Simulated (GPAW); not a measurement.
# Transmission: C chain with one O atom in line

The transmission of a C chain with one O atom in line, at zero bias (PBE in GPAW, DZP basis). The grey steps count the channels that the perfect lead has open at each energy, the most that could pass. The atoms stand where they were built, without relaxation. Both spins are treated alike.

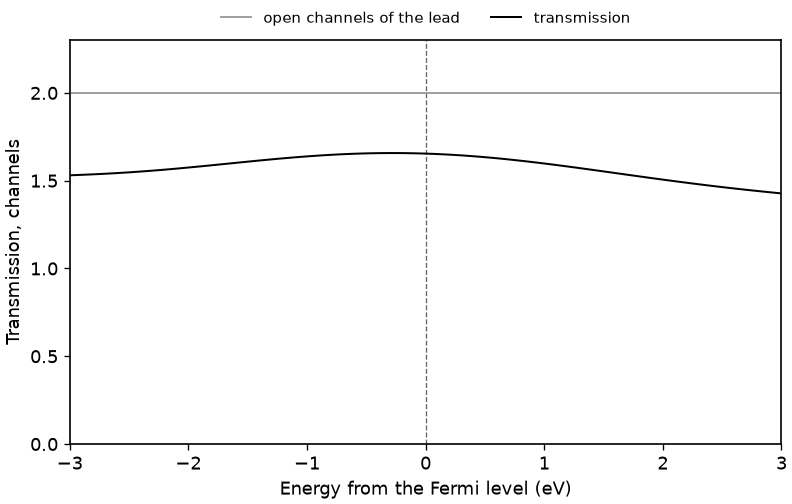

At the Fermi level the lead offers two channels for each spin, of which 1.65 get through. That makes a conductance of 1.65 G₀ (G₀ = 2e²/h). The leads are straight, evenly spaced chains, which a free chain of such atoms needn't be.

Values given without a source come from calculations.

Measured cost: 25 s on 1 thread of Arm Neoverse V2, shared host (GPAW, transmission, PBE, LCAO, C12O, 13 atoms, k-mesh 1×1×5, basis dzp, transverse mesh 1×1).
